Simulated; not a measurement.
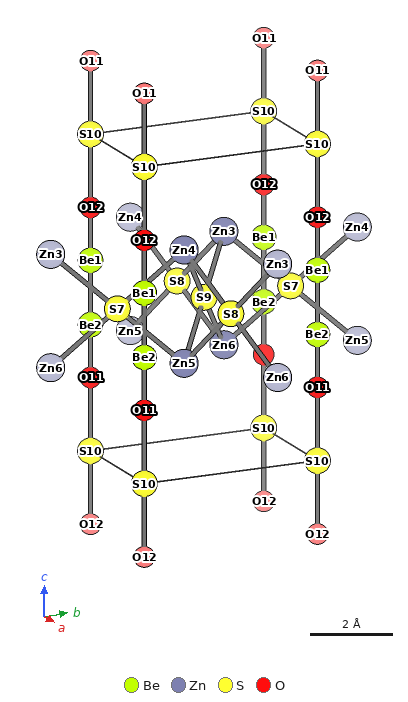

Figure 1. The structure as given in the input (ball-and-stick view of the cell of the calculation, seen slightly off an axis; neighbours outside the cell are drawn fainter; atoms are numbered from 1 in the order of the input). Near neighbours in the crystal (not all of them lie inside the picture): Be has 1 Be at 1.59 Å and 1 O at 1.30 Å; Zn has 3 S at 2.18 Å; S has 4 Zn at 2.18 Å; S has 2 O at 1.81 Å; O has 1 Be at 1.30 Å and 1 S at 1.81 Å.

**Single-point calculation of BeZn2S2O**

BeZn2S2O (P6/mmm, 12 atoms in the cell), computed with DFT PBE, scalar-relativistic, plane waves, PAW, no spin polarisation.

The structure was made by a generator, so it may or may not be a known phase. Figures and captions count atoms from 1; the log counts them from 0 in places.

## Log
```
Engine: dft, x86_64-unknown-linux-gnu
Pseudopotentials: kind: paw
Pseudopotential: Be, paw, valence charge 2, recommended cutoff 420 eV (normal), Be.paw
Pseudopotential: Zn, paw, valence charge 12, recommended cutoff 420 eV (normal), Zn.paw
Pseudopotential: S, paw, valence charge 6, recommended cutoff 420 eV (normal), S.paw
Pseudopotential: O, paw, valence charge 6, recommended cutoff 420 eV (normal), O.paw
Functional definition: PBE
  parameter kappa = 0.804
  parameter beta = 0.06672455060314922
  exchange = pbe_x(kappa = kappa, mu = beta*pi^2/3)
  correlation = pbe_c(beta = beta)
Crystal: 12 atoms, lattice volume = 227.703 Å³
Basis set: ecut = 420 eV, 4455 PW (Γ), exchange–correlation on 80×80×108 points (8 copies of the dense FFT grid, shifted against one another)
Bands: 56, of which v1, the nominal top of the filled ones, is band 44 counted from 1 (43 counted from 0)
Symmetry: 24 space group operations
Space group: P6/mmm (ITA 191), of the structure as read, at distance tolerance 6.1e-5 Å
k-points: 6 of 18
Non-local potential: Be, projectors of the file, l = 0: 2, l = 1: 2, l = 2: 1
Non-local potential: Zn, projectors of the file, l = 0: 2, l = 1: 2, l = 2: 3, l = 3: 1
Non-local potential: S, projectors of the file, l = 0: 2, l = 1: 2, l = 2: 2
Non-local potential: O, projectors of the file, l = 0: 2, l = 1: 2, l = 2: 1
PAW form: soft (Blöchl's): semilocal exchange-correlation on the pseudo side does not see the compensation charge
PAW one-centre angular grid: Be, 110 points (default); XC on 64 Gauss nodes
PAW one-centre angular grid: Zn, 590 points (default); XC on 64 Gauss nodes
PAW one-centre angular grid: S, 110 points (default); XC on 64 Gauss nodes
PAW one-centre angular grid: O, 110 points (default); XC on 64 Gauss nodes
Initial density: superposition of atomic densities (neutral atoms: chi_scale 0, normalization atom), corrected by the library's trained network
Initial wavefunctions: pseudopotential atomic-orbital guess
Functional: x = pbe(κ = 0.804, μ = 0.2195149727645171), c = pbe(β = 0.06672455060314922)
SCF iter   1: F=—  HF=-18193.931849 eV  |F-HF|=—  |Δ(HF+E_count)|=         —  Δρ=4.50e-2  dr2=2.15e1  ethr=1.77e-3  ⟨swp⟩=8.5  Hψ=1654  notcnv=0  defer=4
preconditioner: auto → LDOS  [metal: Δε(μ)=0.051 eV  Ē_g=10.492 eV  σ=0.100 eV  W_gap=0.27  n_scr=52 (ndim 8)  ℏωp=23.1 eV  f_vac=0.152  D(μ)=14.16/eV (n_scr^D=134)  β→1.0]
SCF iter   2: F=—  HF=-18192.769798 eV  |F-HF|=—  |Δ(HF+E_count)|=    1.16e0  Δρ=2.98e-2  dr2=3.71e0  ethr=1.77e-3  ⟨swp⟩=3.0  Hψ=732  notcnv=0  defer=17
SCF iter   3: F=—  HF=-18192.323134 eV  |F-HF|=—  |Δ(HF+E_count)|=   4.47e-1  Δρ=1.28e-2  dr2=9.04e-1  ethr=1.77e-3  ⟨swp⟩=3.0  Hψ=596  notcnv=0  defer=16
SCF iter   4: F=—  HF=-18192.340973 eV  |F-HF|=—  |Δ(HF+E_count)|=   1.78e-2  Δρ=1.72e-2  dr2=1.11e0  ethr=1.03e-3  ⟨swp⟩=2.2  Hψ=600  notcnv=0  defer=19
SCF iter   5: F=—  HF=-18192.248512 eV  |F-HF|=—  |Δ(HF+E_count)|=   9.25e-2  Δρ=9.25e-3  dr2=3.30e-1  ethr=1.03e-3  ⟨swp⟩=2.0  Hψ=397  notcnv=0  defer=19
SCF iter   6: F=—  HF=-18192.211172 eV  |F-HF|=—  |Δ(HF+E_count)|=   3.73e-2  Δρ=3.47e-3  dr2=5.28e-2  ethr=3.75e-4  ⟨swp⟩=1.0  Hψ=330  notcnv=0  defer=19
SCF iter   7: F=—  HF=-18192.203386 eV  |F-HF|=—  |Δ(HF+E_count)|=   7.79e-3  Δρ=1.19e-3  dr2=5.85e-3  ethr=6.00e-5  ⟨swp⟩=2.7  Hψ=596  notcnv=0  defer=19
SCF iter   8: F=—  HF=-18192.202651 eV  |F-HF|=—  |Δ(HF+E_count)|=   7.35e-4  Δρ=4.16e-4  dr2=8.62e-4  ethr=6.64e-6  ⟨swp⟩=2.2  Hψ=538  notcnv=0  defer=19
SCF iter   9: F=—  HF=-18192.202593 eV  |F-HF|=—  |Δ(HF+E_count)|=   5.83e-5  Δρ=1.45e-4  dr2=9.04e-5  ethr=9.80e-7  ⟨swp⟩=1.2  Hψ=318  notcnv=0  defer=19
SCF iter  10: F=—  HF=-18192.202705 eV  |F-HF|=—  |Δ(HF+E_count)|=   1.13e-4  Δρ=3.47e-5  dr2=1.85e-6  ethr=1.03e-7  ⟨swp⟩=2.2  Hψ=499  notcnv=0  defer=19
SCF iter  11: F=—  HF=-18192.202705 eV  |F-HF|=—  |Δ(HF+E_count)|=   3.23e-7  Δρ=9.58e-6  dr2=2.56e-7  ethr=2.10e-9  ⟨swp⟩=2.0  Hψ=534  notcnv=0  defer=19
SCF iter  12: F=-18192.202705 eV  HF=-18192.202705 eV  |F-HF|=1.22e-8  |Δ(HF+E_count)|=   7.55e-8  Δρ=3.20e-6  dr2=2.37e-8  ethr=1.14e-10  ⟨swp⟩=11.5  Hψ=1536  notcnv=0
SCF 1 converged in 12 iterations: F = -18192.202705 eV  dr2 = 2.37e-8
  greatest PAW one-centre occupation: 0.984 electrons in one spin orbital (limit 2), on the Zn atom at site 4 (counted from 0), in its partial waves of l = 2
```

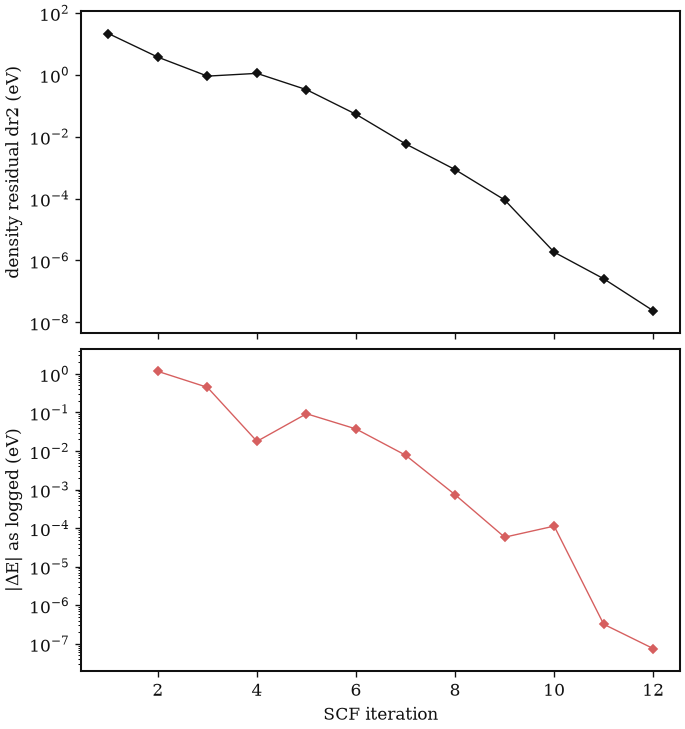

Figure 2. Convergence of the self-consistent field: density residual dr2 and size of the energy change against the SCF iteration. The residual falls almost steadily, with no more than small rises.

```
SCF converged after 12 iterations
Free energy (F): -18192.202705 eV
Harris-Foulkes:  -18192.202705 eV  (|F-HF|=1.22e-8)
Internal energy: -18192.146988 eV  (E = F + TS)
E sigma→0 (E₀):  -18192.174847 eV
Entropy (-TS):   -0.055717 eV (-4.643 meV/atom)
Fermi energy:    4.924224 eV
--- Per-component energies (eV) ---
  E_band       = -198.042813
  E_kinetic    = 1368.742623
  E_local      = -11863.842163  (includes V_loc(G=0)·N_el)
  E_nonlocal   = 2686.809262
  E_hartree    = 5041.066397
  E_xc         = -1127.288583
  E_vxc        = -790.836484  (∫ρ·V_xc dr)
  E_paw        = -10149.102863  (= ΣΔE_a)
  E_vpaw       = -1681.058401  (= ΣTr[D̂ρ^β])
  E_aug_tail   = 0.003578  (compensation charges beyond the density's cutoff)
  E_ewald      = -4148.535240
  E_smearing   = -0.055717  (= −TS)
  E_closure    = 0.000000  (closes the sum)
  Σ components = -18192.202705   (vs F -18192.202705, Δ=0.00e0)
--- Forces (eV/Å), atoms counted from 1 ---
  atom   1  Be     0.00000000     0.00000000     2.18924268
  atom   2  Be     0.00000000    -0.00000000    -2.18924268
  atom   3  Zn    -0.00000000     0.00000000     3.26795454
  atom   4  Zn    -0.00000000     0.00000000     3.26795454
  atom   5  Zn     0.00000000    -0.00000000    -3.26795454
  atom   6  Zn    -0.00000000    -0.00000000    -3.26795454
  atom   7  S     -0.00000000     0.00000000     0.00000000
  atom   8  S     -0.00000000     0.00000000     0.00000000
  atom   9  S      0.00000000    -0.00000000     0.00000000
  atom  10  S      0.00000000     0.00000000     0.00000000
  atom  11  O      0.00000000    -0.00000000    -4.36499796
  atom  12  O      0.00000000     0.00000000     4.36499796
  max |Σ_I F_I| component: 2.31e-17 eV/Å
--- Stress (GPa, compression-positive) ---
       17.306424       0.000000       0.000000
        0.000000      17.306424       0.000000
        0.000000       0.000000      28.955194
  P = ⅓ Tr σ = 21.1893 GPa (211.893 kbar)
--- Band table (eV; the first three rows and the last of 6) ---
  k-point 0: bands = ["-14.1447", "-13.7573", "-11.2463", "-8.7865", "-8.7865", "-6.8756", "-5.3590", "-3.8132", "-3.8132", "-3.5289", "-3.5289", "-3.4700", "-3.2533", "-3.0726", "-3.0726", "-2.9391", "-2.9391", "-2.9270", "-2.9270", "-2.8013", "-2.8013", "-2.7795", "-2.7795", "-2.6228", "-2.3213", "-2.3102", "-2.0988", "-2.0988", "-1.8302", "-0.3004", "-0.3004", "1.3196", "1.3196", "1.3448", "1.3448", "1.5251", "1.5251", "2.0974", "2.7983", "3.3666", "3.6983", "4.5506", "4.5506", "4.7183", "5.1814", "5.1814", "6.4201", "6.7882", "8.6254", "8.6254", "8.6905", "8.6905", "9.6184", "10.5839", "11.1674", "11.1674"]
  k-point 1: bands = ["-14.1303", "-13.7758", "-11.2410", "-8.7865", "-8.7865", "-6.8721", "-5.3577", "-3.8129", "-3.8129", "-3.5289", "-3.5289", "-3.4395", "-3.2623", "-3.0704", "-3.0704", "-2.9383", "-2.9383", "-2.9288", "-2.9288", "-2.8025", "-2.8025", "-2.7798", "-2.7798", "-2.6260", "-2.3396", "-2.3090", "-2.0972", "-2.0972", "-1.9055", "-0.2094", "-0.2094", "0.8000", "0.8000", "1.3102", "1.3102", "2.0651", "2.0651", "2.4034", "2.7071", "3.6125", "3.6350", "4.7183", "4.8133", "4.8133", "4.8158", "4.8158", "5.3947", "7.2918", "8.6823", "8.6823", "9.0950", "9.0950", "9.7339", "10.2207", "10.5976", "10.5976"]
  k-point 2: bands = ["-14.1402", "-13.7559", "-10.8914", "-9.5861", "-8.8285", "-6.8776", "-4.7170", "-3.9029", "-3.6984", "-3.5374", "-3.5188", "-3.4872", "-3.2619", "-3.1264", "-3.1012", "-2.9121", "-2.8650", "-2.8517", "-2.8443", "-2.8344", "-2.8341", "-2.7279", "-2.7229", "-2.6747", "-2.6432", "-2.3200", "-2.1805", "-1.5692", "-1.2790", "-0.0771", "0.0226", "0.2560", "0.6972", "0.7836", "1.4975", "1.8007", "2.0567", "2.1866", "2.5306", "3.0397", "3.7193", "4.4013", "4.7527", "4.9144", "5.0259", "5.2356", "5.4501", "6.7568", "8.2559", "8.8273", "8.9904", "9.4921", "9.8659", "10.1940", "10.5284", "10.9729"]
  k-point 5: bands = ["-14.1281", "-13.7675", "-10.3188", "-10.3188", "-8.8728", "-6.8646", "-4.1978", "-4.1978", "-3.6204", "-3.5462", "-3.4967", "-3.4967", "-3.3250", "-3.1017", "-3.1017", "-2.9019", "-2.8600", "-2.8388", "-2.8388", "-2.8167", "-2.8167", "-2.7582", "-2.6897", "-2.6897", "-2.6868", "-2.4045", "-2.1631", "-1.1315", "-1.1315", "-0.1653", "-0.1653", "0.3488", "1.0177", "1.0727", "1.0727", "1.3128", "1.3128", "2.4575", "3.0403", "3.0403", "3.1964", "4.6606", "4.6606", "5.1111", "5.1111", "5.3335", "6.1625", "6.1625", "8.5040", "8.5040", "8.5059", "8.5059", "8.7425", "9.1292", "11.3725", "11.5675"]
```

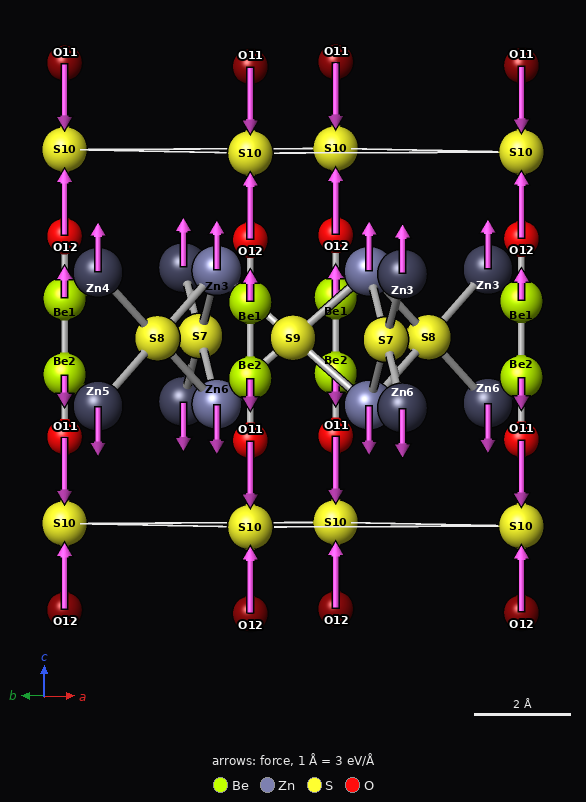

Figure 3. Forces on the atoms as pink arrows (ball-and-stick view of the cell of the calculation, seen at an oblique angle; neighbours outside the cell are drawn fainter; atoms are numbered from 1 in the order of the input). The largest act on O11, O12 (4.36 eV/Å); all 4 Zn atoms (3.27 eV/Å); Be1, Be2 (2.19 eV/Å). The geometry is not a stationary point of this energy.

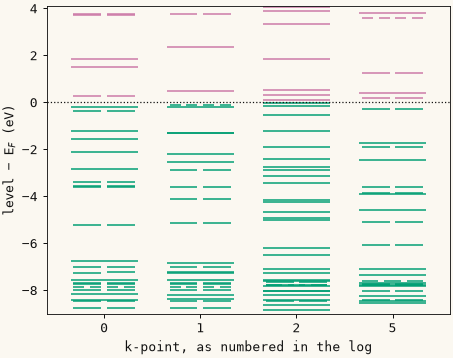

Figure 4. Kohn–Sham levels near the Fermi level (dotted) at the few k-points that the log prints; levels within 0.02 eV of each other stand side by side. The system is metallic on the full mesh.

This output came from the following input.

## Input
```yaml
crystal:
  lattice:
    - [5.79785678, 0.0, 0.0]
    - [-2.89892839, 5.02109126, 0.0]
    - [0.0, 0.0, 7.82172348]
  atoms:
    - { symbol: Be, position: [0.0, 0.0, 0.60158683] }
    - { symbol: Be, position: [0.0, 0.0, 0.39841317] }
    - { symbol: Zn, position: [0.33333333, 0.66666667, 0.67890566] }
    - { symbol: Zn, position: [0.66666667, 0.33333333, 0.67890566] }
    - { symbol: Zn, position: [0.66666667, 0.33333333, 0.32109434] }
    - { symbol: Zn, position: [0.33333333, 0.66666667, 0.32109434] }
    - { symbol: S, position: [0.5, 0.0, 0.5] }
    - { symbol: S, position: [0.0, 0.5, 0.5] }
    - { symbol: S, position: [0.5, 0.5, 0.5] }
    - { symbol: S, position: [0.0, 0.0, 0.0] }
    - { symbol: O, position: [0.0, 0.0, 0.2316201] }
    - { symbol: O, position: [0.0, 0.0, 0.7683799] }
basis:
  ecutwfc: 420
kpoints:
  mp_grid: { grid: [3, 3, 2] }
hamiltonian:
  xc: pbe
scf:
  occupations: { method: gaussian, width: 0.1 }
  lower_state_search: "off"
output:
  forces: true
  stress: true
  eigenvalues: true
```

Run as:
```bash
dft run input.yaml --threads 1 --pin off --max-ram 2560MiB --backend cpu --events-out ev --progress --plain --runs-dir out
```

## Results in brief

- outcome: converged
- space group (tolerance 0.01 Å): P6/mmm (191)
- electrons treated: 88
- free energy: −18192.2027 eV
- Fermi energy: 4.924 eV
- gap on the k-point mesh: none (metallic)
- pressure: 21.19 GPa
- largest force (length of the vector): 4.365 eV/Å
- hardware: 1 thread of Intel Xeon @ 2.70GHz, 189 GiB of memory available, shared host
- wall time: 14 s
- peak memory: 0.51 GiB

## Remarks

The cell is under a pressure of 21 GPa at this level, so it is not at its equilibrium volume.
